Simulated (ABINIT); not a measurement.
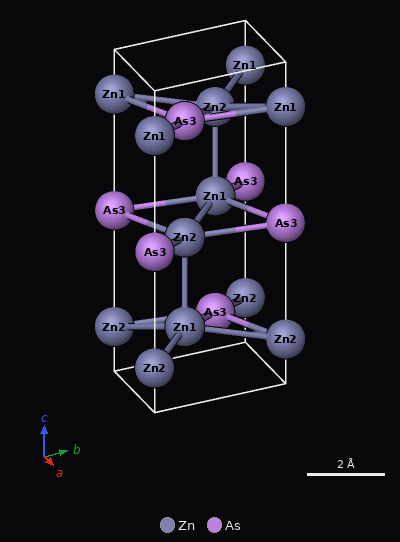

The input geometry (ball-and-stick view of the cell 3 times as large as that of the calculation, set on its symmetry axes, seen slightly off an axis; atoms are numbered from 1 in the order of the input). An atom can appear more than once, as a periodic image.

# Run report: Zn$_{2}$As, positron calculation (part 1 of 2)

The run: positron calculation of Zn$_{2}$As (R-3m, 3 atoms in the cell). Method and program: Kohn-Sham DFT of a periodic cell, PBEsol, JTH PAW PBE v2.0, no spin polarisation (ABINIT 10.8.3).

The structure was built on a prototype by a generator; it need not be a known phase.

The input:
```
# Datasets
ndtset 2

# Pseudopotentials
pp_dirpath "./"
pseudos "Zn.GGA_PBE-JTH.xml, As.GGA_PBE-JTH.xml"

# Structure
acell 3*1.0
rprim
     4.4425884402     2.5649296342     5.4742784842
    -4.4425884402     2.5649296342     5.4742784842
     0.0000000000    -5.1298592495     5.4742784842
ntypat 2
znucl 30 33
natom 3
typat 1 1 2
xred
   0.8612314400   0.8612314400   0.8612314400
   0.1387685600   0.1387685600   0.1387685600
            1/2            1/2            1/2

# Plane-wave basis
ecut 16.0
pawecutdg 32.0

# Exchange and correlation
ixc -116133

# SCF cycle
nstep 80

# Output
iomode 3
prteig 0
prtebands 0
prtwf 0

# Dataset 1: electrons
kptopt1 1
ngkpt1 4 4 4
nshiftk1 1
shiftk1 0.0 0.0 0.0
nband1 24
occopt1 3
tsmear1 0.00367493
tolvrs1 1.0e-10
prtden1 1

# Dataset 2: positron in the electrons' density
positron2 1
ixcpositron2 3
getden2 1
kptopt2 0
nkpt2 1
kpt2 0.0 0.0 0.0
nband2 1
occopt2 2
occ2 1.0
posocc2 1.0
toldfe2 1.0e-7
nline2 10
nnsclo2 2
optforces2 0
optstress2 0
prtden2 0
```

Hardware: 1 thread of Arm Neoverse V1, 24 GiB of memory available, shared host.

Run as:
```bash
abinit run.abi > log 2>&1
```

Output:
```
.Version 10.8.3 of ABINIT
 DATASET    1 : space group R-3 m (#166); Bravais hR (rhombohedral)
================================================================================
 Values of the parameters that define the memory need for DATASET  1.
     intxc =       0    ionmov =       0      iscf =      17    lmnmax =      18
     lnmax =       6     mgfft =      30  mpssoang =       3    mqgrid =    3001
     natom =       3  nloc_mem =       2    nspden =       1   nspinor =       1
    nsppol =       1      nsym =      12    n1xccc =       1    ntypat =       2
    occopt =       3   xclevel =       2
       mpw =        1146          nfft =       27000          nkpt =          13
 PAW method is used; the additional fine FFT grid is defined by:
   mgfftf=        40    nfftf =     64000
================================================================================
================================================================================

 DATASET    2 : space group R-3 m (#166); Bravais hR (rhombohedral)
================================================================================
 Values of the parameters that define the memory need for DATASET  2.
     intxc =       0    ionmov =       0      iscf =      17    lmnmax =      18
     lnmax =       6     mgfft =      30  mpssoang =       3    mqgrid =    3001
     natom =       3  nloc_mem =       2    nspden =       1   nspinor =       1
    nsppol =       1      nsym =      12    n1xccc =       1    ntypat =       2
    occopt =       2   xclevel =       2
       mpw =         569          nfft =       27000          nkpt =           1
 PAW method is used; the additional fine FFT grid is defined by:
   mgfftf=        40    nfftf =     64000
================================================================================
================================================================================

--------------------------------------------------------------------------------
------------- Echo of variables that govern the present computation ------------
--------------------------------------------------------------------------------
 -outvars: echo values of preprocessed input variables --------
            acell      1.0000000000E+00  1.0000000000E+00  1.0000000000E+00 Bohr
              amu      6.53900000E+01  7.49215900E+01
             ecut      1.60000000E+01 Hartree
           getden1          0
           getden2          1
              ixc     -116133
      ixcpositron1          1
      ixcpositron2          3
           jdtset        1    2
           kptopt1          1
           kptopt2          0
         kptrlatt        4    0    0      0    4    0      0    0    4
          kptrlen1     3.00088469E+01
          kptrlen2     3.00000000E+01
            natom           3
            nband1         24
            nband2          1
           ndtset           2
            ngfft          30      30      30
          ngfftdg          40      40      40
             nkpt1         13
             nkpt2          1
            nline1          4
            nline2         10
           nnsclo1          0
           nnsclo2          2
            nstep          80
             nsym          12
           ntypat           2
           occopt1          3
           occopt2          2
        optforces1          2
        optforces2          0
        optstress1          1
        optstress2          0
        pawecutdg      3.20000000E+01 Hartree
         positron1          0
         positron2          1
           prtden1          1
           prtden2          0
        prtebands           0
           prteig           0
            prtwf           0
            rprim      4.4425884402E+00  2.5649296342E+00  5.4742784842E+00
                      -4.4425884402E+00  2.5649296342E+00  5.4742784842E+00
                       0.0000000000E+00 -5.1298592495E+00  5.4742784842E+00
           shiftk1     0.00000000E+00  0.00000000E+00  0.00000000E+00
           shiftk2     5.00000000E-01  5.00000000E-01  5.00000000E-01
          spgroup         166
           toldfe1     0.00000000E+00 Hartree
           toldfe2     1.00000000E-07 Hartree
           tolvrs1     1.00000000E-10
           tolvrs2     0.00000000E+00
           tsmear1     3.67493000E-03 Hartree
           tsmear2     1.00000000E-02 Hartree
            typat      1  1  2
           useylm           1
           xangst     -1.1425758585E-16  8.6135626051E-09  7.4846095589E+00
                      -9.7439287753E-18  1.3878866958E-09  1.2059806951E+00
                       0.0000000000E+00  5.0007245834E-09  4.3452951270E+00
            xcart     -2.1591554507E-16  1.6277274292E-08  1.4143862226E+01
                      -1.8413356776E-17  2.6227257488E-09  2.2789732269E+00
                       0.0000000000E+00  9.4499998937E-09  8.2114177263E+00
             xred      8.6123144000E-01  8.6123144000E-01  8.6123144000E-01
                       1.3876856000E-01  1.3876856000E-01  1.3876856000E-01
                       5.0000000000E-01  5.0000000000E-01  5.0000000000E-01
            znucl       30.00000   33.00000

================================================================================

 chkinp: Checking input parameters for consistency, jdtset=   1.

 chkinp: Checking input parameters for consistency, jdtset=   2.

================================================================================
== DATASET  1 ==================================================================

--- !DatasetInfo
iteration_state: {dtset: 1, }
dimensions: {natom: 3, nkpt: 13, mband: 24, nsppol: 1, nspinor: 1, nspden: 1, mpw: 1146, }
cutoff_energies: {ecut:  16.0, pawecutdg:  32.0, }
electrons: {nelect:   3.90000000E+01, charge:   0.00000000E+00, occopt:   3.00000000E+00, tsmear:   3.67493000E-03, }
meta: {optdriver: 0, ionmov: 0, optcell: 0, iscf: 17, paral_kgb: 0, }
...

 Real(R)+Recip(G) space primitive vectors, cartesian coordinates (Bohr,Bohr^-1):
 R(1)=  4.4425884  2.5649296  5.4742785  G(1)=  0.1125470  0.0649790  0.0608908
 R(2)= -4.4425884  2.5649296  5.4742785  G(2)= -0.1125470  0.0649790  0.0608908
 R(3)=  0.0000000 -5.1298592  5.4742785  G(3)=  0.0000000 -0.1299581  0.0608908
 Unit cell volume ucvol=  3.7427401E+02 bohr^3
 Angles (23,13,12)=  7.26223697E+01  7.26223697E+01  7.26223697E+01 degrees

 Coarse grid specifications (used for wave-functions):

 getcut: wavevector=  0.0000  0.0000  0.0000  ngfft=  30  30  30
         ecut(hartree)=     16.000   => boxcut(ratio)=   2.22282

 getcut : COMMENT -
  Note that boxcut > 2.2 ; recall that boxcut=Gcut(box)/Gcut(sphere) = 2
  is sufficient for exact treatment of convolution.
  Such a large boxcut is a waste : you could raise ecut
  e.g. ecut=   19.763640 Hartrees makes boxcut=2

 Fine grid specifications (used for densities):

 getcut: wavevector=  0.0000  0.0000  0.0000  ngfft=  40  40  40
         ecut(hartree)=     32.000   => boxcut(ratio)=   2.09378

--- Pseudopotential description ------------------------------------------------
- pspini: atom type   1  psp file is ./Zn.GGA_PBE-JTH.xml
 Pseudopotential format is: paw10
 basis_size (lnmax)=  6 (lmn_size= 18), orbitals=   0   0   1   1   2   2
 Spheres core radius: rc_sph= 2.30769763
 Shapefunction is SIN type: shapef(r)=[sin(pi*r/rshp)/(pi*r/rshp)]**2
 Radius for shape functions =  1.80965103
 Compensation charge density is not taken into account in XC energy/potential

- pspini: atom type   2  psp file is ./As.GGA_PBE-JTH.xml
 Pseudopotential format is: paw10
 basis_size (lnmax)=  6 (lmn_size= 18), orbitals=   0   0   1   1   2   2
 Spheres core radius: rc_sph= 2.10391912
 Shapefunction is BESSEL type: shapef(r,l)=aa(1,l)*jl(q(1,l)*r)+aa(2,l)*jl(q(2,l)*r)
 Radius for shape functions =  1.70360438
 Compensation charge density is not taken into account in XC energy/potential

   1.55713184E+03                                ecore*ucvol(ha*bohr**3)
--------------------------------------------------------------------------------

================================================================================

--- !BeginCycle
iteration_state: {dtset: 1, }
solver: {iscf: 17, nstep: 80, nline: 4, wfoptalg: 10, }
tolerances: {tolvrs: 1.00E-10, }
...

     iter   Etot(hartree)      deltaE(h)  residm     nres2
 ETOT  1  -241.32675304112    -2.413E+02 3.706E+00 2.603E+00
 ETOT  2  -242.41522430653    -1.088E+00 2.071E-01 4.033E-01
 ETOT  3  -242.41156201869     3.662E-03 8.408E-02 8.852E-02
 ETOT  4  -242.41190131423    -3.393E-04 8.680E-02 6.342E-02
 ETOT  5  -242.41191210124    -1.079E-05 5.635E-02 2.250E-03
 ETOT  6  -242.41211209497    -2.000E-04 6.468E-03 1.569E-03
 ETOT  7  -242.41211083494     1.260E-06 1.762E-02 5.891E-04
 ETOT  8  -242.41210951120     1.324E-06 2.037E-03 7.189E-06
 ETOT  9  -242.41211166673    -2.156E-06 2.709E-03 1.948E-05
 ETOT 10  -242.41211169958    -3.285E-08 6.302E-04 9.134E-06
 ETOT 11  -242.41211166850     3.108E-08 1.863E-03 5.772E-07
 ETOT 12  -242.41211166515     3.349E-09 4.545E-04 1.847E-06
 ETOT 13  -242.41211167298    -7.832E-09 1.278E-03 1.553E-07
 ETOT 14  -242.41211167522    -2.236E-09 3.250E-04 1.319E-07
 ETOT 15  -242.41211167454     6.811E-10 9.108E-04 5.390E-09
 ETOT 16  -242.41211167455    -1.450E-11 2.435E-04 7.145E-10
 ETOT 17  -242.41211167456    -8.328E-12 6.912E-04 1.666E-10
 ETOT 18  -242.41211167456     3.780E-12 1.935E-04 5.652E-11

 At SCF step   18       nres2   =  5.65E-11 < tolvrs=  1.00E-10 =>converged.

 Cartesian components of stress tensor (hartree/bohr^3)
  sigma(1 1)=  2.07337527E-04  sigma(3 2)= -1.30312375E-11
  sigma(2 2)=  2.07337562E-04  sigma(3 1)=  0.00000000E+00
  sigma(3 3)= -6.03059422E-05  sigma(2 1)=  0.00000000E+00

--- !ResultsGS
iteration_state: {dtset: 1, }
comment   : Summary of ground state results
lattice_vectors:
- [  4.4425884,   2.5649296,   5.4742785, ]
- [ -4.4425884,   2.5649296,   5.4742785, ]
- [  0.0000000,  -5.1298592,   5.4742785, ]
lattice_lengths: [   7.50221,    7.50221,    7.50221, ]
lattice_angles: [ 72.622,  72.622,  72.622, ] # degrees, (23, 13, 12)
lattice_volume:   3.7427401E+02
convergence: {deltae:  3.780E-12, res2:  5.652E-11, residm:  1.935E-04, diffor: null, }
etotal    :  -2.42412112E+02
entropy   :   0.00000000E+00
fermie    :   2.71895110E-01
cartesian_stress_tensor: # hartree/bohr^3
- [  2.07337527E-04,   0.00000000E+00,   0.00000000E+00, ]
- [  0.00000000E+00,   2.07337562E-04,  -1.30312375E-11, ]
- [  0.00000000E+00,  -1.30312375E-11,  -6.03059422E-05, ]
pressure_GPa:  -3.4753E+00
xred      :
- [  8.6123E-01,   8.6123E-01,   8.6123E-01, Zn]
- [  1.3877E-01,   1.3877E-01,   1.3877E-01, Zn]
- [  5.0000E-01,   5.0000E-01,   5.0000E-01, As]
cartesian_forces: # hartree/bohr
- [ -2.33705277E-19,   1.17934651E-18,  -1.61868405E-02, ]
- [  2.33705277E-19,  -5.78169619E-19,   1.61868405E-02, ]
- [ -0.00000000E+00,  -6.01176892E-19,  -0.00000000E+00, ]
force_length_stats: {min:   6.01176892E-19, max:   1.61868405E-02, mean:   1.07912270E-02, }
...

 Integrated electronic density in atomic spheres:
 ------------------------------------------------
 Atom  Sphere_radius  Integrated_density
    1        2.30770         10.71871037
    2        2.30770         10.71871037
    3        2.10392         12.54213396

================================================================================

 ----iterations are completed or convergence reached----

 Mean square residual over all n,k,spin=   62.911E-08; max=  19.353E-05
 reduced coordinates (array xred) for    3 atoms
       0.861231440000      0.861231440000      0.861231440000
       0.138768560000      0.138768560000      0.138768560000
       0.500000000000      0.500000000000      0.500000000000
 rms dE/dt=  7.2351E-02; max dE/dt=  8.8611E-02; dE/dt below (all hartree)
    1       0.088611272511      0.088611272511      0.088611272511
    2      -0.088611272511     -0.088611272511     -0.088611272511
    3       0.000000000000      0.000000000000      0.000000000000

 cartesian coordinates (angstrom) at end:
    1     -0.00000000000000     0.00000000861356     7.48460955892820
    2     -0.00000000000000     0.00000000138789     1.20598069510177
    3      0.00000000000000     0.00000000500072     4.34529512701499

 cartesian forces (hartree/bohr) at end:
    1     -0.00000000000000     0.00000000000000    -0.01618684046973
    2      0.00000000000000    -0.00000000000000     0.01618684046973
    3     -0.00000000000000    -0.00000000000000    -0.00000000000000
 frms,max,avg= 7.6305498E-03 1.6186840E-02   0.000E+00  0.000E+00  0.000E+00 h/b
```

Time and hardware: the ABINIT run behind this (3 atoms in its input) needed 21 s of wall time on one thread of Arm Neoverse V1. The machine was shared with other jobs.
